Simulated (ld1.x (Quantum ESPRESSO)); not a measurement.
**Thulium: generating and testing a TM potential**

Aim: build the potential from the settings below, then test how well it stands in for the atom: other configurations, scattering, ghost states and the plane-wave cutoff that it needs.

Program: ld1.x (Quantum ESPRESSO) 7.5. Reference atom: PBE, scalar-relativistic, spherical and spin-unpolarised. All values are calculated.

### 1 Settings

The settings as typed:

```
element                 : thulium (Tm, Z = 69)
type                    : norm-conserving Troullier–Martins (Kleinman–Bylander form)
frozen core             : [Xe]
valence charge          : 15
reference configuration : 4f13 5d0 6s2 6p0
partial waves           : 6s (bound): rc 2.55 bohr; 6p (bound, empty): rc 3.40 bohr; 4f (bound): rc 1.10 bohr; 5d (bound, empty): rc 2.40 bohr
local potential         : the d channel
core correction         : a·sin(br)/r model core inside 0.85 bohr
```

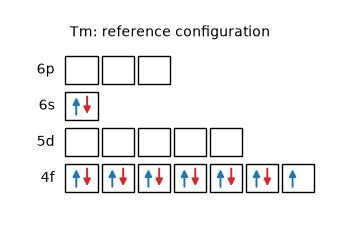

The outer shells as boxes. The arrows follow Hund's rule for the drawing; the calculation itself is spin-unpolarised.

The nodes and maxima of the atom's own shells, from an earlier all-electron run, set the scale for the radii.

All-electron outer shells of the reference configuration (PBE, scalar-relativistic, ld1.x):

| shell | level (eV) | outermost node (bohr) | outermost maximum (bohr) |
| --- | --- | --- | --- |
| 5s | -53.37 | 0.59 | 1.10 |
| 5p | -26.90 | 0.63 | 1.26 |
| 6s | -3.87 | 1.49 | 3.33 |
| 4f | -3.09 | – | 0.50 |
| 6p | -1.12 | 1.84 | 4.67 |
| 5d | -0.79 | 0.72 | 2.12 |

### 2 The generation run

Tm.in

```
 &input
   title='Tm', zed=69., rel=1, dft='PBE', iswitch=3,
   config='[Xe] 4f13 5d0 6s2 6p0',
   nld=4, rlderiv=3.70, eminld=-2.0, emaxld=5.0, deld=0.02
 /
 &inputp
   pseudotype=2, tm=.true., lloc=2,
   nlcc=.true., rcore=0.85,
   file_pseudopw='Tm.UPF', file_wfcaegen='ae.wfc', file_wfcncgen='nc.wfc', file_beta='beta', file_chi='chi'
 /
4
6S  1  0   2.00   0.00  2.55  2.55  0.0
6P  2  1   0.00   0.00  3.40  3.40  0.0
4F  4  3  13.00   0.00  1.10  1.10  0.0
5D  3  2   0.00   0.00  2.40  2.40  0.0
 &test
   configts(1)='4f13 5d0 6s2 6p0'
 /
```

Launch:

```
ld1.x < Tm.in > Tm.out
```

Output in Tm.out (without the banner and most projector matrices):

```text
     Program LD1 v.7.5
     --------------------------- All-electron run ----------------------------

     Tm
     scalar relativistic calculation

     atomic number is 69.00
     dft =PBE   lsd =0 sic =0 latt =0  beta=0.20 tr2=1.0E-14
     Exchange-correlation= PBE
                           (   1   4   3   4   0   0   0)
     mesh =1269 r(mesh) = 101.07810 a.u. xmin = -7.00 dx = 0.01250
     1 Ry =  13.60569312 eV, c = 137.03599908

     n l     nl                  e(Ry)          e(Ha)          e(eV)
     1 0     1S 1( 2.00)     -4357.8710     -2178.9355    -59291.8555
     2 0     2S 1( 2.00)      -735.2324      -367.6162    -10003.3462
     2 1     2P 1( 6.00)      -649.0993      -324.5496     -8831.4458
     3 0     3S 1( 2.00)      -165.2394       -82.6197     -2248.1968
     3 1     3P 1( 6.00)      -139.1623       -69.5812     -1893.3997
     4 0     4S 1( 2.00)       -32.5497       -16.2749      -442.8614
     4 1     4P 1( 6.00)       -23.9831       -11.9915      -326.3060
     3 2     3D 1(10.00)      -106.9927       -53.4964     -1455.7104
     5 0     5S 1( 2.00)        -3.9229        -1.9615       -53.3744
     5 1     5P 1( 6.00)        -1.9771        -0.9886       -26.9003
     4 2     4D 1(10.00)       -12.6128        -6.3064      -171.6056
     4 3     4F 1(13.00)        -0.2272        -0.1136        -3.0906
     5 2     5D 1( 0.00)        -0.0579        -0.0290        -0.7884
     6 0     6S 1( 2.00)        -0.2847        -0.1424        -3.8741
     6 1     6P 1( 0.00)        -0.0823        -0.0411        -1.1196

     final scf error:  8.8E-15 reached in  29 iterations

     Etot =  -27134.947358 Ry,  -13567.473679 Ha, -369189.766667 eV

     Ekin =   29498.065845 Ry,   14749.032923 Ha,  401341.631609 eV
     Encl =  -66698.679213 Ry,  -33349.339606 Ha, -907481.761078 eV
     Eh   =   10635.946522 Ry,    5317.973261 Ha,  144709.424448 eV
     Exc  =    -570.280512 Ry,    -285.140256 Ha,   -7759.061647 eV

     normalization and overlap integrals

     s(1S/1S) =  1.000000  <r> =   0.0200  <r2> =    0.0005  r(max) =   0.0126
     s(2S/2S) =  1.000000  <r> =   0.0849  <r2> =    0.0085  r(max) =   0.0718
     s(2P/2P) =  1.000000  <r> =   0.0754  <r2> =    0.0069  r(max) =   0.0588
     s(3S/3S) =  1.000000  <r> =   0.2209  <r2> =    0.0558  r(max) =   0.2026
     s(3P/3P) =  1.000000  <r> =   0.2203  <r2> =    0.0562  r(max) =   0.2001
     s(4S/4S) =  1.000000  <r> =   0.4978  <r2> =    0.2798  r(max) =   0.4623
     s(4P/4P) =  1.000000  <r> =   0.5284  <r2> =    0.3178  r(max) =   0.4860
     s(3D/3D) =  1.000000  <r> =   0.1999  <r2> =    0.0469  r(max) =   0.1638
     s(5S/5S) =  1.000000  <r> =   1.2303  <r2> =    1.7071  r(max) =   1.0952
     s(5P/5P) =  1.000000  <r> =   1.4735  <r2> =    2.4818  r(max) =   1.2566
     s(4D/4D) =  1.000000  <r> =   0.5716  <r2> =    0.3795  r(max) =   0.4983
     s(4F/4F) =  1.000001  <r> =   0.8112  <r2> =    0.9293  r(max) =   0.4983
     s(5D/5D) =  1.000000  <r> =   3.7898  <r2> =   19.1453  r(max) =   2.1242
     s(6S/6S) =  1.000000  <r> =   3.9716  <r2> =   18.0393  r(max) =   3.3314
     s(6P/6P) =  1.000000  <r> =   5.8760  <r2> =   40.1292  r(max) =   4.6688

     ------------------------ End of All-electron run ------------------------

     --------------------- Generating NC pseudopotential ---------------------

      Generating local pot.: lloc=2, matching radius rcloc =   2.4000

      Computing core charge for nlcc:

       r > 0.85 : true rho core
       r < 0.85 : rho core = a sin(br)/r    a=  24.61  b=   2.91

      Integrated core pseudo-charge :  16.11

      Wfc   6S  rcut= 2.562  Using Troullier-Martins method

      Wfc   6P  rcut= 3.373  Using Troullier-Martins method

      Wfc   4F  rcut= 1.095  Using Troullier-Martins method

     ------------------- End of pseudopotential generation -------------------

     [... the all-electron block is printed once more ...]


     Computing logarithmic derivative in   3.70493
     Computing logarithmic derivative in   3.70493
     Computing the partial wave expansion
     R is outside the sphere for l=    0 j= 0.00
     R is outside the sphere for l=    1 j= 0.00
       no projector for channel:   2
     R is outside the sphere for l=    3 j= 0.00

     ---------------------- Testing the pseudopotential ----------------------

     Tm
     scalar relativistic calculation

     atomic number is 69.00   valence charge is 15.00
     dft =PBE   lsd =0 sic =0 latt =0  beta=0.20 tr2=1.0E-14
     mesh =1269 r(mesh) = 101.07810 xmin = -7.00 dx = 0.01250

     n l     nl             e AE (Ry)        e PS (Ry)    De AE-PS (Ry)
     4 3     4F   1(13.00)       -0.22716       -0.22714       -0.00002
     3 2     5D   1( 0.00)       -0.05795       -0.05795       -0.00000
     1 0     6S   1( 2.00)       -0.28474       -0.28474       -0.00000
     2 1     6P   1( 0.00)       -0.08229       -0.08229       -0.00000

     eps = 7.0E-15  iter =  8

     Etot =  -27134.947358 Ry,  -13567.473679 Ha, -369189.766667 eV
     Etotps =  -233.645654 Ry,    -116.822827 Ha,   -3178.911066 eV

     Ekin =     488.453245 Ry,     244.226623 Ha,    6645.744958 eV
     Encl =    -462.811710 Ry,    -231.405855 Ha,   -6296.874105 eV
     Ehrt =     206.813044 Ry,     103.406522 Ha,    2813.834811 eV
     Ecxc =     -67.243423 Ry,     -33.621712 Ha,    -914.893380 eV
     (Ecc =     -27.609089 Ry,     -13.804545 Ha,    -375.640799 eV)
     Epseu=    -398.856810 Ry,    -199.428405 Ha,   -5426.723351 eV

     ---------------------- End of pseudopotential test ----------------------
```

Wall time 2.1 s (1 thread of Neoverse-V2, shared host). (Generation and the later configuration tests together.)

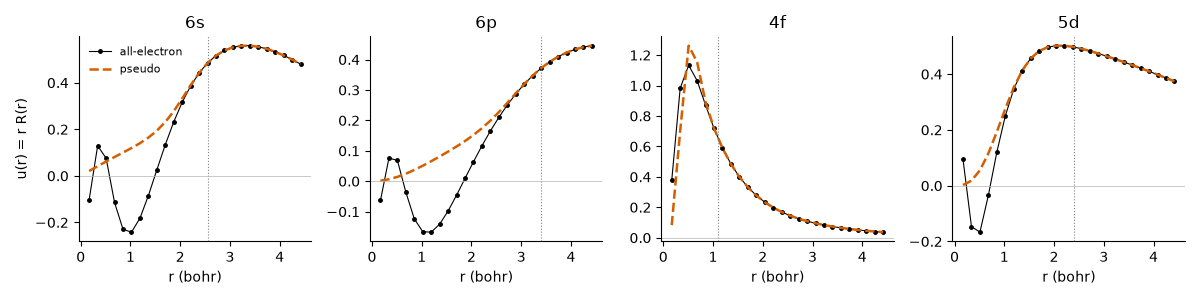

All-electron and pseudo partial waves (6s, 6p, 4f, 5d), with the matching radii dotted. The curves join 26 sampled radii, too few to resolve the innermost nodes.

[end of part 1 of 2]
